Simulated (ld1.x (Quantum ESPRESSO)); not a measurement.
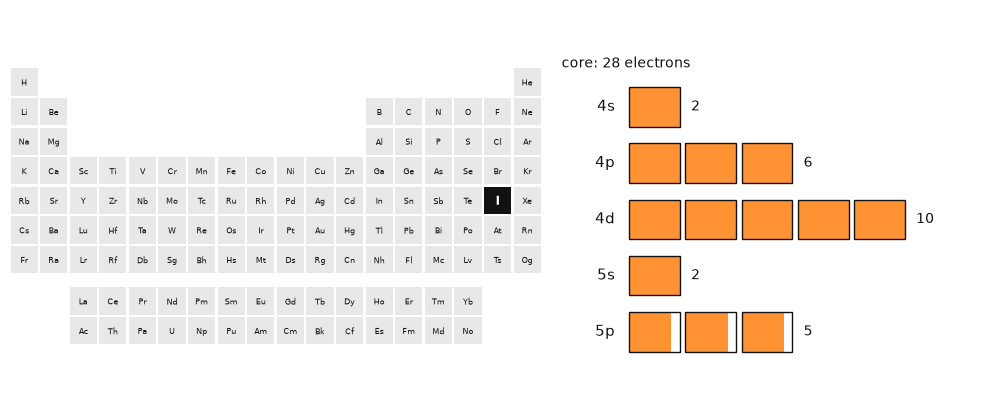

Fig. 1: Left, the place of iodine in the periodic table; right, the valence shells of the reference configuration: a box for each of the 2l + 1 orbitals, shaded by the share of the shell that is filled, with the electron count at the right.

**I: pseudopotential generation**

System: iodine (I, Z = 53), core [Ar] 3d10, reference valence 4s2 4p6 4d10 5s2 5p5, valence charge 25.
Method: PAW potential, LDA (PZ), fully relativistic, made with ld1.x (Quantum ESPRESSO) 7.5.

### Outcome

```
 quantity                      value
  outcome        ended with an error
 hardware  1 CPU thread, shared host
wall time                     0.67 s
```

### What went wrong

The generator stopped with the message “new_paw_hamiltonian: negative rho”. In words: the spherical valence density built from the smooth waves and the augmentation charge turned negative at some radius.

### Input file
```
 &input
   title='I', zed=53., rel=2, dft='PZ', iswitch=3,
   config='[Kr] 4d10 5s2 5p5', rel_dist='average',
   nld=5, rlderiv=1.80, eminld=-15.0, emaxld=5.0, deld=0.04
 /
 &inputp
   pseudotype=3, lpaw=.true., tm=.true., lloc=-1, rcloc=1.05,
   nlcc=.true.,
   which_augfun='BESSEL', rmatch_augfun=0.95,
   file_pseudopw='I.UPF', file_wfcaegen='ae.wfc', file_wfcncgen='nc.wfc', file_beta='beta', file_chi='chi', file_wfcusgen='us.wfc'
 /
6
4S  1  0   2.00   0.00  1.15  1.30  0.0
5S  2  0   2.00   0.00  1.15  1.30  0.0
4P  2  1   6.00   0.00  1.25  1.65  0.0
5P  3  1   5.00   0.00  1.25  1.65  0.0
4D  3  2  10.00   0.00  1.20  1.30  0.0
4D  3  2   0.00  -1.65  1.20  1.30  0.0
 &test
   configts(1)='4s2 4p6 4d10 5s2 5p5'
 /
```

Command:
```bash
ld1.x < I.in > I.out
```

### Output
```
     Program LD1 v.7.5
     --------------------------- All-electron run ----------------------------

     I
     dirac relativistic calculation

     atomic number is 53.00
     dft =PZ   lsd =0 sic =0 latt =0  beta=0.20 tr2=1.0E-14
     Exchange-correlation= PZ
                           (   1   1   0   0   0   0   0)
     mesh =1247 r(mesh) =  99.95380 a.u. xmin = -7.00 dx = 0.01250
     1 Ry =  13.60569312 eV, c = 137.03599908

     n l j   nl                  e(Ry)          e(Ha)          e(eV)
     Spin orbit split results
     1 0 0.5 1S 1( 2.00)     -2419.8790     -1209.9395    -32924.1309
     2 0 0.5 2S 1( 2.00)      -373.8264      -186.9132     -5086.1668
     2 1 0.5 2P 1( 2.00)      -350.9151      -175.4575     -4774.4430
     2 1 1.5 2P 1( 4.00)      -328.9884      -164.4942     -4476.1149
     3 0 0.5 3S 1( 2.00)       -75.4160       -37.7080     -1026.0866
     3 1 0.5 3P 1( 2.00)       -65.9273       -32.9636      -896.9866
     3 1 1.5 3P 1( 4.00)       -61.8027       -30.9013      -840.8682
     4 0 0.5 4S 1( 2.00)       -13.2280        -6.6140      -179.9764
     4 1 0.5 4P 1( 2.00)        -9.9138        -4.9569      -134.8843
     4 1 1.5 4P 1( 4.00)        -9.1026        -4.5513      -123.8471
     3 2 1.5 3D 1( 4.00)       -45.0215       -22.5108      -612.5493
     3 2 2.5 3D 1( 6.00)       -44.1532       -22.0766      -600.7353
     4 2 1.5 4D 1( 4.00)        -3.7704        -1.8852       -51.2989
     4 2 2.5 4D 1( 6.00)        -3.6437        -1.8218       -49.5749
     5 0 0.5 5S 1( 2.00)        -1.2960        -0.6480       -17.6328
     5 1 0.5 5P 1( 1.67)        -0.5849        -0.2924        -7.9579
     5 1 1.5 5P 1( 3.33)        -0.5091        -0.2545        -6.9261
     Averaged results
     1 0     1S 1( 2.00)     -2419.8790     -1209.9395    -32924.1309
     2 0     2S 1( 2.00)      -373.8264      -186.9132     -5086.1668
     2 1     2P 1( 6.00)      -336.2973      -168.1486     -4575.5576
     3 0     3S 1( 2.00)       -75.4160       -37.7080     -1026.0866
     3 1     3P 1( 6.00)       -63.1775       -31.5888      -859.5743
     4 0     4S 1( 2.00)       -13.2280        -6.6140      -179.9764
     4 1     4P 1( 6.00)        -9.3730        -4.6865      -127.5261
     3 2     3D 1(10.00)       -44.5006       -22.2503      -605.4609
     4 2     4D 1(10.00)        -3.6944        -1.8472       -50.2645
     5 0     5S 1( 2.00)        -1.2960        -0.6480       -17.6328
     5 1     5P 1( 5.00)        -0.5343        -0.2672        -7.2701

     final scf error:  6.7E-15 reached in  35 iterations

     Etot =  -14226.472406 Ry,   -7113.236203 Ha, -193561.017784 eV

     Ekin =   15076.080241 Ry,    7538.040120 Ha,  205120.521250 eV
     Encl =  -34587.270904 Ry,  -17293.635452 Ha, -470583.793888 eV
     Eh   =    5636.187749 Ry,    2818.093875 Ha,   76684.240901 eV
     Exc  =    -351.469492 Ry,    -175.734746 Ha,   -4781.986048 eV

     normalization and overlap integrals

     s(1S/1S) =  1.000000  <r> =   0.0272  <r2> =    0.0010  r(max) =   0.0175
     s(2S/2S) =  1.000000  <r> =   0.1168  <r2> =    0.0162  r(max) =   0.0995
     s(2P/2P) =  1.000000  <r> =   0.0985  <r2> =    0.0119  r(max) =   0.0765
     s(2P/2P) =  1.000000  <r> =   0.1042  <r2> =    0.0132  r(max) =   0.0814
     s(3S/3S) =  1.000000  <r> =   0.3143  <r2> =    0.1130  r(max) =   0.2879
     s(3P/3P) =  1.000000  <r> =   0.3043  <r2> =    0.1077  r(max) =   0.2738
     s(3P/3P) =  1.000000  <r> =   0.3159  <r2> =    0.1158  r(max) =   0.2843
     s(4S/4S) =  1.000000  <r> =   0.7401  <r2> =    0.6195  r(max) =   0.6820
     s(4P/4P) =  1.000000  <r> =   0.7728  <r2> =    0.6813  r(max) =   0.6992
     s(4P/4P) =  1.000000  <r> =   0.8015  <r2> =    0.7328  r(max) =   0.7259
     s(3D/3D) =  1.000000  <r> =   0.2867  <r2> =    0.0974  r(max) =   0.2299
     s(3D/3D) =  1.000000  <r> =   0.2903  <r2> =    0.0997  r(max) =   0.2327
     s(4D/4D) =  1.000000  <r> =   0.9158  <r2> =    0.9832  r(max) =   0.7728
     s(4D/4D) =  1.000000  <r> =   0.9275  <r2> =    1.0086  r(max) =   0.7825
     s(5S/5S) =  1.000000  <r> =   1.9587  <r2> =    4.3555  r(max) =   1.6984
     s(5P/5P) =  1.000000  <r> =   2.3846  <r2> =    6.5775  r(max) =   1.9488
     s(5P/5P) =  1.000000  <r> =   2.5125  <r2> =    7.3139  r(max) =   2.0487

     ------------------------ End of All-electron run ------------------------

     --------------------- Generating PAW atomic setup --------------------

      Generating local potential from pseudized AE potential:
      Matching radius rcloc =   1.0500

      Local pseudo, rcloc= 1.056 Estimated cut-off energy=    22.26 Ry

      Computing core charge for nlcc:

       r > 0.48 : true rho core
       r < 0.48 : rho core = a sin(br)/r    a=  77.58  b=   5.61

      Integrated core pseudo-charge :   8.50

     Fully relativistic calculation: |psi|^2

     Wfc 4S LC norm =  0.99930648 SC norm =  0.00069348 missing  0.00000003
     Speed at rcutus      1.083 a.u.,  v/c =  0.007903,  (v/c)^2 = -0.00006246

     Wfc 5S LC norm =  0.99988229 SC norm =  0.00011126 missing  0.00000645
     Speed at rcutus      1.452 a.u.,  v/c =  0.010598,  (v/c)^2 =  0.00011232

     Wfc 4P LC norm =  0.99936897 SC norm =  0.00063099 missing  0.00000004
     Speed at rcutus      0.467 a.u.,  v/c =  0.003409,  (v/c)^2 = -0.00001162

     Wfc 4P LC norm =  0.99940570 SC norm =  0.00059415 missing  0.00000015
     Speed at rcutus      0.508 a.u.,  v/c =  0.003707,  (v/c)^2 = -0.00001374

     Wfc 5P LC norm =  0.99992098 SC norm =  0.00007852 missing  0.00000050
     Speed at rcutus      1.134 a.u.,  v/c =  0.008272,  (v/c)^2 =  0.00006843

     Wfc 5P LC norm =  0.99992887 SC norm =  0.00006100 missing  0.00001012
     Speed at rcutus      1.072 a.u.,  v/c =  0.007823,  (v/c)^2 =  0.00006120

     Wfc 4D LC norm =  0.99954977 SC norm =  0.00045011 missing  0.00000012
     Speed at rcutus      1.083 a.u.,  v/c =  0.007904,  (v/c)^2 =  0.00006247

     Wfc 4D LC norm =  0.99955943 SC norm =  0.00043932 missing  0.00000125
     Speed at rcutus      1.130 a.u.,  v/c =  0.008244,  (v/c)^2 =  0.00006796
      Wfc-us  4S rcutus= 1.290  Estimated cut-off energy=    34.07 Ry
      Wfc-us  5S rcutus= 1.290  Estimated cut-off energy=    69.54 Ry
      Wfc-us  4P rcutus= 1.657  Estimated cut-off energy=    33.17 Ry
      Wfc-us  4P rcutus= 1.657  Estimated cut-off energy=    32.94 Ry
      Wfc-us  5P rcutus= 1.657  Estimated cut-off energy=    26.05 Ry
      Wfc-us  5P rcutus= 1.657  Estimated cut-off energy=    25.68 Ry
      Wfc-us  4D rcutus= 1.290  Estimated cut-off energy=    71.53 Ry
      Wfc-us  4D rcutus= 1.290  Estimated cut-off energy=    71.41 Ry
      Wfc-us  4D rcutus= 1.290  Estimated cut-off energy=    93.67 Ry
      Wfc-us  4D rcutus= 1.290  Estimated cut-off energy=    90.52 Ry

     Required augmentation: BESSEL   radius:    0.950000
     Suggested rho cutoff for augmentation: 108.70 Ry

     Estimated PAW energy = -892.398413 Ryd

     The PAW screened D coefficients
    22.89870    17.62330     0.00000     0.00000     0.00000     0.00000
     0.00000     0.00000     0.00000     0.00000
    17.62330    11.54455     0.00000     0.00000     0.00000     0.00000
     0.00000     0.00000     0.00000     0.00000
     0.00000     0.00000    -6.31853     0.00000    -1.72675     0.00000
     0.00000     0.00000     0.00000     0.00000
     0.00000     0.00000     0.00000    -4.90861     0.00000    -1.51498
     0.00000     0.00000     0.00000     0.00000
     0.00000     0.00000    -1.72675     0.00000     0.67803     0.00000
     0.00000     0.00000     0.00000     0.00000
     0.00000     0.00000     0.00000    -1.51498     0.00000     0.46352
     0.00000     0.00000     0.00000     0.00000
     0.00000     0.00000     0.00000     0.00000     0.00000     0.00000
    -1.21374     0.00000    -0.55056     0.00000
     0.00000     0.00000     0.00000     0.00000     0.00000     0.00000
     0.00000    -1.04830     0.00000    -0.48738
     0.00000     0.00000     0.00000     0.00000     0.00000     0.00000
    -0.55056     0.00000    -0.24836     0.00000
     0.00000     0.00000     0.00000     0.00000     0.00000     0.00000
     0.00000    -0.48738     0.00000    -0.21770

     The PAW descreened D coefficients (US)
     7.87348     1.77745     0.00000     0.00000     0.00000     0.00000
     0.00000     0.00000     0.00000     0.00000
     1.77745    -0.76827     0.00000     0.00000     0.00000     0.00000
     0.00000     0.00000     0.00000     0.00000
     0.00000     0.00000    21.48110     0.00000     7.68673     0.00000
     0.00000     0.00000     0.00000     0.00000
     0.00000     0.00000     0.00000    20.31473     0.00000     7.45163
     0.00000     0.00000     0.00000     0.00000
     0.00000     0.00000     7.68673     0.00000     0.70476     0.00000
     0.00000     0.00000     0.00000     0.00000
     0.00000     0.00000     0.00000     7.45163     0.00000     1.00966
     0.00000     0.00000     0.00000     0.00000
     0.00000     0.00000     0.00000     0.00000     0.00000     0.00000
     7.65079     0.00000     4.58328     0.00000
     0.00000     0.00000     0.00000     0.00000     0.00000     0.00000
     0.00000     7.25398     0.00000     4.45721
     0.00000     0.00000     0.00000     0.00000     0.00000     0.00000
     4.58328     0.00000     2.71547     0.00000
     0.00000     0.00000     0.00000     0.00000     0.00000     0.00000
     0.00000     4.45721     0.00000     2.72351

     ------------------- End of pseudopotential generation -------------------

     --------------------------- All-electron run ----------------------------

     I
     dirac relativistic calculation

     atomic number is 53.00
     dft = SLA  PZ   NOGX NOGC   lsd =0 sic =0 latt =0  beta=0.20 tr2=1.0E-14
     Exchange-correlation=  SLA  PZ   NOGX NOGC
                           (   1   1   0   0   0   0   0)
     mesh =1247 r(mesh) =  99.95380 a.u. xmin = -7.00 dx = 0.01250
     1 Ry =  13.60569312 eV, c = 137.03599908

     n l j   nl                  e(Ry)          e(Ha)          e(eV)
     Spin orbit split results
     1 0 0.5 1S 1( 2.00)     -2419.8790     -1209.9395    -32924.1309
     2 0 0.5 2S 1( 2.00)      -373.8264      -186.9132     -5086.1668
     2 1 0.5 2P 1( 2.00)      -350.9151      -175.4575     -4774.4430
     2 1 1.5 2P 1( 4.00)      -328.9884      -164.4942     -4476.1149
     3 0 0.5 3S 1( 2.00)       -75.4160       -37.7080     -1026.0866
     3 1 0.5 3P 1( 2.00)       -65.9273       -32.9636      -896.9866
     3 1 1.5 3P 1( 4.00)       -61.8027       -30.9013      -840.8682
     4 0 0.5 4S 1( 2.00)       -13.2280        -6.6140      -179.9764
     4 1 0.5 4P 1( 2.00)        -9.9138        -4.9569      -134.8843
     4 1 1.5 4P 1( 4.00)        -9.1026        -4.5513      -123.8471
     3 2 1.5 3D 1( 4.00)       -45.0215       -22.5108      -612.5493
     3 2 2.5 3D 1( 6.00)       -44.1532       -22.0766      -600.7353
     4 2 1.5 4D 1( 4.00)        -3.7704        -1.8852       -51.2989
     4 2 2.5 4D 1( 6.00)        -3.6437        -1.8218       -49.5749
     5 0 0.5 5S 1( 2.00)        -1.2960        -0.6480       -17.6328
     5 1 0.5 5P 1( 1.67)        -0.5849        -0.2924        -7.9579
     5 1 1.5 5P 1( 3.33)        -0.5091        -0.2545        -6.9261
     Averaged results
     1 0     1S 1( 2.00)     -2419.8790     -1209.9395    -32924.1309
     2 0     2S 1( 2.00)      -373.8264      -186.9132     -5086.1668
     2 1     2P 1( 6.00)      -336.2973      -168.1486     -4575.5576
     3 0     3S 1( 2.00)       -75.4160       -37.7080     -1026.0866
     3 1     3P 1( 6.00)       -63.1775       -31.5888      -859.5743
     4 0     4S 1( 2.00)       -13.2280        -6.6140      -179.9764
     4 1     4P 1( 6.00)        -9.3730        -4.6865      -127.5261
     3 2     3D 1(10.00)       -44.5006       -22.2503      -605.4609
     4 2     4D 1(10.00)        -3.6944        -1.8472       -50.2645
     5 0     5S 1( 2.00)        -1.2960        -0.6480       -17.6328
     5 1     5P 1( 5.00)        -0.5343        -0.2672        -7.2701

     final scf error:  6.7E-15 reached in  35 iterations

     Etot =  -14226.472406 Ry,   -7113.236203 Ha, -193561.017784 eV

     Ekin =   15076.080241 Ry,    7538.040120 Ha,  205120.521250 eV
     Encl =  -34587.270904 Ry,  -17293.635452 Ha, -470583.793888 eV
     Eh   =    5636.187749 Ry,    2818.093875 Ha,   76684.240901 eV
     Exc  =    -351.469492 Ry,    -175.734746 Ha,   -4781.986048 eV

     normalization and overlap integrals

     s(1S/1S) =  1.000000  <r> =   0.0272  <r2> =    0.0010  r(max) =   0.0175
     s(2S/2S) =  1.000000  <r> =   0.1168  <r2> =    0.0162  r(max) =   0.0995
     s(2P/2P) =  1.000000  <r> =   0.0985  <r2> =    0.0119  r(max) =   0.0765
     s(2P/2P) =  1.000000  <r> =   0.1042  <r2> =    0.0132  r(max) =   0.0814
     s(3S/3S) =  1.000000  <r> =   0.3143  <r2> =    0.1130  r(max) =   0.2879
     s(3P/3P) =  1.000000  <r> =   0.3043  <r2> =    0.1077  r(max) =   0.2738
     s(3P/3P) =  1.000000  <r> =   0.3159  <r2> =    0.1158  r(max) =   0.2843
     s(4S/4S) =  1.000000  <r> =   0.7401  <r2> =    0.6195  r(max) =   0.6820
     s(4P/4P) =  1.000000  <r> =   0.7728  <r2> =    0.6813  r(max) =   0.6992
     s(4P/4P) =  1.000000  <r> =   0.8015  <r2> =    0.7328  r(max) =   0.7259
     s(3D/3D) =  1.000000  <r> =   0.2867  <r2> =    0.0974  r(max) =   0.2299
     s(3D/3D) =  1.000000  <r> =   0.2903  <r2> =    0.0997  r(max) =   0.2327
     s(4D/4D) =  1.000000  <r> =   0.9158  <r2> =    0.9832  r(max) =   0.7728
     s(4D/4D) =  1.000000  <r> =   0.9275  <r2> =    1.0086  r(max) =   0.7825
     s(5S/5S) =  1.000000  <r> =   1.9587  <r2> =    4.3555  r(max) =   1.6984
     s(5P/5P) =  1.000000  <r> =   2.3846  <r2> =    6.5775  r(max) =   1.9488
     s(5P/5P) =  1.000000  <r> =   2.5125  <r2> =    7.3139  r(max) =   2.0487

     ------------------------ End of All-electron run ------------------------

     Computing logarithmic derivative in   1.79675

       Warning: n=3, l=1 expected 1 nodes, found 0
       Setting wfc to zero for this iteration
       (This warning will only be printed once per wavefunction)

       Zero norm: self consistency problem; state:  7 (l=  1, j=0.5)
       Zero norm: self consistency problem; state:  8 (l=  1, j=1.5)

       Warning: n=1, l=0 expected 0 nodes, found 1
       Setting wfc to zero for this iteration
       (This warning will only be printed once per wavefunction)

       Warning: n=2, l=1 expected 0 nodes, found 1
       Setting wfc to zero for this iteration
       (This warning will only be printed once per wavefunction)

       Warning: n=2, l=0 expected 1 nodes, found 2
       Setting wfc to zero for this iteration
       (This warning will only be printed once per wavefunction)

       Zero norm: self consistency problem; state:  7 (l=  1, j=0.5)
       Zero norm: self consistency problem; state:  7 (l=  1, j=0.5)
       Zero norm: self consistency problem; state:  8 (l=  1, j=1.5)
       Zero norm: self consistency problem; state:  1 (l=  0, j=0.5)
       Zero norm: self consistency problem; state:  3 (l=  1, j=1.5)

       Warning: n=3, l=2 expected 0 nodes, found 1
       Setting wfc to zero for this iteration
       (This warning will only be printed once per wavefunction)

       Zero norm: self consistency problem; state:  4 (l=  2, j=1.5)
       Zero norm: self consistency problem; state:  5 (l=  2, j=2.5)
       Zero norm: self consistency problem; state:  6 (l=  0, j=0.5)
       Zero norm: self consistency problem; state:  7 (l=  1, j=0.5)
       Zero norm: self consistency problem; state:  8 (l=  1, j=1.5)

 %%%%%%%%%%%%%%%%%%%%%%%%%%%%%%%%%%%%%%%%%%%%%%%%%%%%%%%%%%%%%%%%%%%%%%%%%%%%%%
     Error in routine new_paw_hamiltonian (1):
     negative rho
 %%%%%%%%%%%%%%%%%%%%%%%%%%%%%%%%%%%%%%%%%%%%%%%%%%%%%%%%%%%%%%%%%%%%%%%%%%%%%%

     stopping ...
```

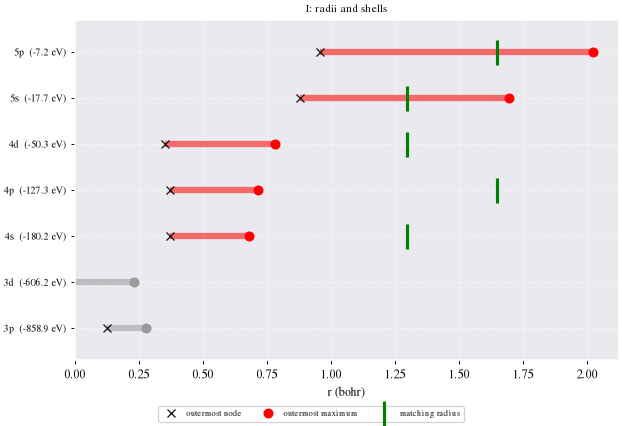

Fig. 2: Outer shells of the all-electron reference atom: each bar runs from the outermost node (or the nucleus) to the outermost maximum of u(r); the tick is the radius chosen for the pseudo-wave. Shells without a tick have no pseudo-wave of their own. Levels, nodes and maxima are from ld1.x, scalar-relativistic.

- Radii against the shells: 4s: 1.30 bohr, outside the maximum; 4p: 1.65 bohr, outside the maximum; 4d: 1.30 bohr, outside the maximum; 5s: 1.30 bohr, between node and maximum; 5p: 1.65 bohr, between node and maximum.
